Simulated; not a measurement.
# Work function of two layers of 2H-VS₂

Two layers of 2H-VS₂ between vacuum on both sides (LDA, 10 × 10 k-points in the plane). The curve is the electrostatic potential energy of an electron, averaged over planes parallel to the surface; zero is the Fermi level.

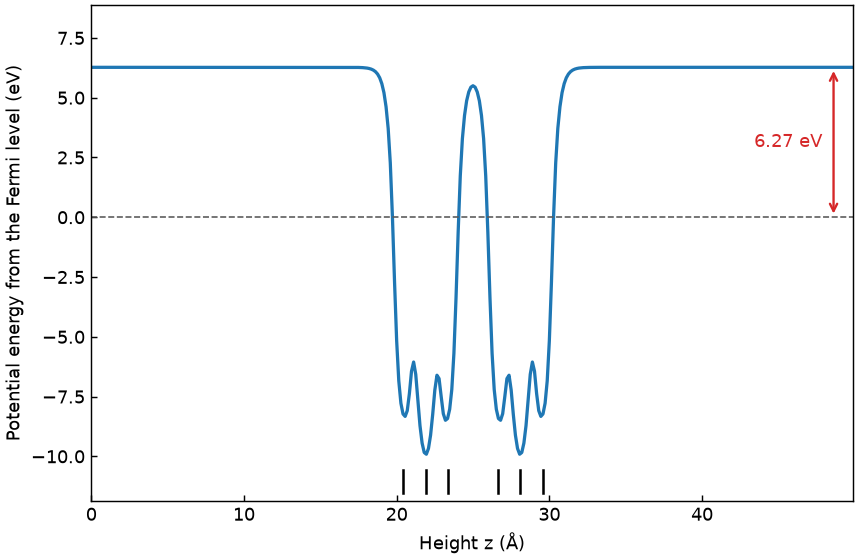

Away from the layers the potential is flat, and its height above the Fermi level is the work function: 6.27 eV on both faces. The ticks at the foot mark the six atomic layers, 9.2 Å from the first to the last. Near the atoms the curve depends on how their cores are smoothed; only its flat parts count here. The sheet is a model: the run doesn't tell whether it can be made.

Values given without a source come from calculations.

Cost of the run (cell relaxation, LDA, spin-polarised, VS2, 6 atoms, k-mesh 10×10×1, cutoff 420 eV): 5.1 min of wall time on 2 threads of Arm Neoverse N1, shared host.
